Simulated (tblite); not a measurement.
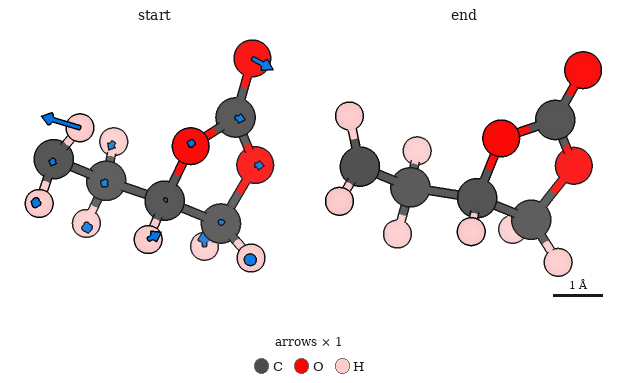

The structure of C₅H₇O₃ (multiplicity 2) before (left) and after (right) a relaxation, at one scale. The blue arrows give the displacements, at their true length.

The picture is a ball-and-stick view, seen at a tilt.

Level of theory: tblite, GFN2-xTB geometry optimisation, gas phase. 

Q: Describe what moved and what it gained.

A: The energy falls by 27.3 kcal/mol in 91 geometry steps. An H atom moves most after the best rigid fit: 0.99 Å. By element the largest moves are H 0.99 Å, O 0.55 Å, C 0.25 Å. Some distances before and after: C–O 1.264 → 1.185 Å, C–C 1.534 → 1.470 Å, C–O 1.405 → 1.342 Å, C–H 1.130 → 1.071 Å. Among the angles between lasting bonds that change: C–C–H 105.5° → 120.7°, H–C–H 105.1° → 118.7°, C–C–H 106.2° → 119.7°.

The GFN2-xTB geometry optimisation behind this (15 atoms in its input) took 0.39 s of wall time on one thread of Arm Neoverse V2, with a peak memory of 0.18 GiB. The host was shared with other jobs, which can slow a run.
